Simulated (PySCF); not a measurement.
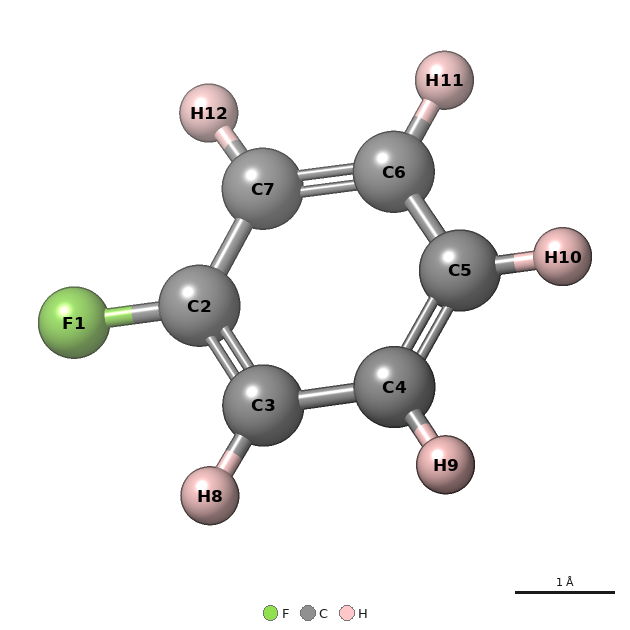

Orthographic view. Distant atoms are faded towards the background colour. Computed geometry: PBE0-D3(BJ)/def2-SVP optimisation. No frequency run is at hand to confirm it as a minimum.

Give the geometry as a Z-matrix, atoms in numerical order, with these reference atoms: 2 to 1; 3 to 2, 1; 4 to 3, 2, 1; 5 to 4, 3, 2; 6 to 5, 4, 3; 7 to 2, 1, 3; 8 to 3, 2, 1; 9 to 4, 3, 8; 10 to 5, 6, 7; 11 to 6, 7, 2; 12 to 7, 2, 1.

```
F  
C    1   1.333
C    2   1.390   1   119.2
C    3   1.394   2   118.8   1   180.0
C    4   1.395   3   120.5   2     0.0
C    5   1.395   4   119.7   3     0.0
C    2   1.390   1   119.1   3   180.0
H    3   1.091   2   119.3   1     0.0
H    4   1.092   3   119.4   8     0.0
H    5   1.092   6   120.2   7   180.0
H    6   1.092   7   119.4   2   180.0
H    7   1.091   2   119.3   1     0.0
```

Time and hardware: the PBE0-D3(BJ)/def2-SVP geometry optimisation behind this (12 atoms in its input) took 26 s of wall time on one thread (processor not recorded).
